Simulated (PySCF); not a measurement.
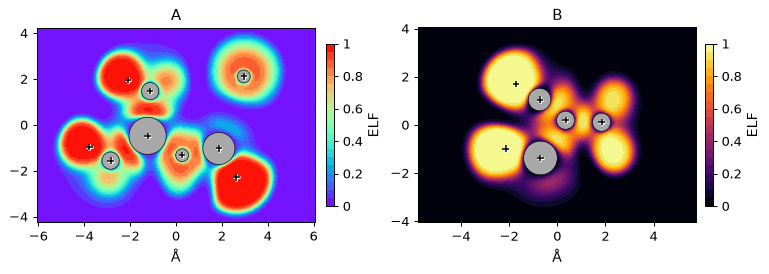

The ELF of 2 systems, each on a plane through atoms (crosses mark nuclei in the plane; grey discs cover the cores).

All numbers below come from PySCF 2.14.0, PBE0/pcSseg-1, SCF density, gas phase, non-relativistic.

System 1: C₂H₉BSi₂, the plane of atoms B4, C1 and Si5. Geometry: PBE0-D3(BJ)/def2-SVP.

```yaml
atoms:
  - { symbol: C, position_ang: [-0.4669, -0.6173, -0.2035] }
  - { symbol: C, position_ang: [0.3577, -0.5263, 1.0419] }
  - { symbol: Si, position_ang: [2.0136, 0.3193, 0.6706] }
  - { symbol: B, position_ang: [-0.6798, -1.3342, -1.3585] }
  - { symbol: Si, position_ang: [-1.7506, 0.7053, -0.5948] }
  - { symbol: H, position_ang: [0.5695, -1.5301, 1.4455] }
  - { symbol: H, position_ang: [-0.1515, 0.0309, 1.8462] }
  - { symbol: H, position_ang: [1.7753, 1.6800, 0.1013] }
  - { symbol: H, position_ang: [2.8290, 0.4552, 1.9195] }
  - { symbol: H, position_ang: [2.7740, -0.4980, -0.3218] }
  - { symbol: H, position_ang: [-0.9408, -1.8844, -2.3782] }
  - { symbol: H, position_ang: [-2.8203, 0.7387, 0.4512] }
  - { symbol: H, position_ang: [-2.3819, 0.3810, -1.9157] }
  - { symbol: H, position_ang: [-1.1338, 2.0654, -0.6895] }
```

System 2: C₂H₁₁AlO₄Si₃, the plane of atoms Si6, O7 and Al8. Geometry: PBE0-D3(BJ)/def2-SVP.

| atom | x (Å) | y (Å) | z (Å) |
| --- | --- | --- | --- |
| O | -0.0654 | 0.0702 | -2.2401 |
| Si | -1.3793 | 1.0767 | -2.3522 |
| O | -2.5937 | 0.4273 | -1.4207 |
| Si | -2.6820 | -0.9814 | -0.5409 |
| O | -1.2161 | -1.7468 | -0.6706 |
| Si | 0.2363 | -1.3107 | -1.3593 |
| O | 1.3392 | -1.0069 | -0.2032 |
| Al | 1.5759 | 0.0132 | 1.1712 |
| C | 0.0760 | 1.1676 | 1.6465 |
| C | 3.2907 | -0.1197 | 2.0780 |
| H | -1.0236 | 2.4205 | -1.8227 |
| H | -1.8256 | 1.1614 | -3.7669 |
| H | -2.9537 | -0.6517 | 0.8835 |
| H | -3.7486 | -1.8518 | -1.0996 |
| H | 0.7012 | -2.3840 | -2.2570 |
| H | 0.3070 | 1.8776 | 2.4557 |
| H | -0.7865 | 0.5621 | 1.9760 |
| H | -0.2715 | 1.7528 | 0.7777 |
| H | 3.3548 | 0.5320 | 2.9634 |
| H | 4.1172 | 0.1520 | 1.3998 |
| H | 3.4856 | -1.1550 | 2.4049 |

> Which map belongs to which system?

Panel A is system 2, C₂H₁₁AlO₄Si₃: the plane holds O, Si, Al, C and H. Si–O (1.63 Å): the ELF peaks at about 0.85 between the atoms, as expected for a short, strongly polar bond. Panel B is system 1, C₂H₉BSi₂: the plane holds C, B, Si and H. C–B (1.38 Å): the ELF peaks at about 0.90 between the atoms: a covalent bond.

Of two timed runs behind this (PBE0/pcSseg-1 NMR shielding; inputs of 14 to 21 atoms), the shorter took 30 s of wall time and the longer 2.5 min, on one thread of Arm Neoverse N1. The hosts were shared, so the times are rough.
